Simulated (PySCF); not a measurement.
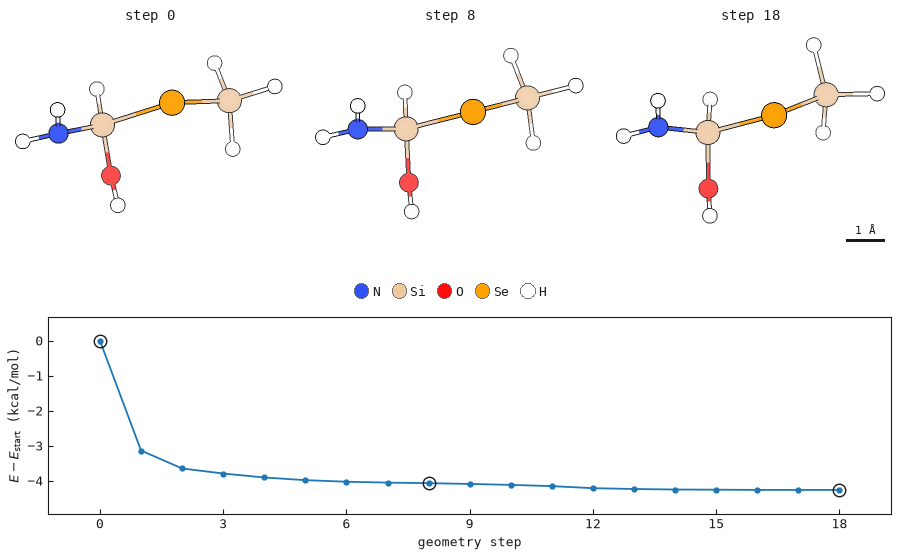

Frames of a relaxation of Si$_{2}$NH$_{7}$SeO, marked on the history of the run. The picture is a ball-and-stick view, seen from a free direction.

The start comes from GFN2-xTB. Its atoms were then displaced at random by about 0.01 Å.

Method: PBE0-D3(BJ)/def2-SVP geometry optimisation, gas phase (PySCF). 

**What happens along the run?**

An H atom moves most after the best rigid fit: 0.69 Å. Largest moves by element: H 0.69 Å, O 0.40 Å, Se 0.36 Å, Si 0.25 Å, N 0.21 Å. Among the contacts that change: Se–Si 2.338 → 2.286 Å, H–Si 1.441 → 1.492 Å, Se–Si 2.247 → 2.285 Å, O–Si 1.623 → 1.658 Å. Bond angles that change, for instance: Si–Se–Si 99.4° → 94.7°, N–Si–H 123.1° → 118.8°, Si–N–H 117.0° → 120.6°. Among other motions, groups turn about Se–Si by about 25°. The energy falls by 4.26 kcal/mol in 18 geometry steps. Cost: 2.1 min on 1 thread of Arm Neoverse V2 (shared host). From step 0 to 8: H atoms move most (0.28 Å), energy −4.07 kcal/mol. From step 8 to 18: an H atom moves most (0.45 Å), energy −0.19 kcal/mol.

```json
{"step": "0", "E − E(0), kcal/mol": "0.00"}
{"step": "1", "E − E(0), kcal/mol": "-3.14"}
{"step": "2", "E − E(0), kcal/mol": "-3.65"}
{"step": "3", "E − E(0), kcal/mol": "-3.79"}
{"step": "4", "E − E(0), kcal/mol": "-3.90"}
{"step": "5", "E − E(0), kcal/mol": "-3.98"}
{"step": "6", "E − E(0), kcal/mol": "-4.03"}
{"step": "7", "E − E(0), kcal/mol": "-4.05"}
{"step": "8", "E − E(0), kcal/mol": "-4.07"}
{"step": "9", "E − E(0), kcal/mol": "-4.09"}
{"step": "10", "E − E(0), kcal/mol": "-4.12"}
{"step": "11", "E − E(0), kcal/mol": "-4.15"}
{"step": "12", "E − E(0), kcal/mol": "-4.21"}
{"step": "13", "E − E(0), kcal/mol": "-4.23"}
{"step": "14", "E − E(0), kcal/mol": "-4.25"}
{"step": "15", "E − E(0), kcal/mol": "-4.25"}
{"step": "16", "E − E(0), kcal/mol": "-4.26"}
{"step": "17", "E − E(0), kcal/mol": "-4.26"}
{"step": "18", "E − E(0), kcal/mol": "-4.26"}
```
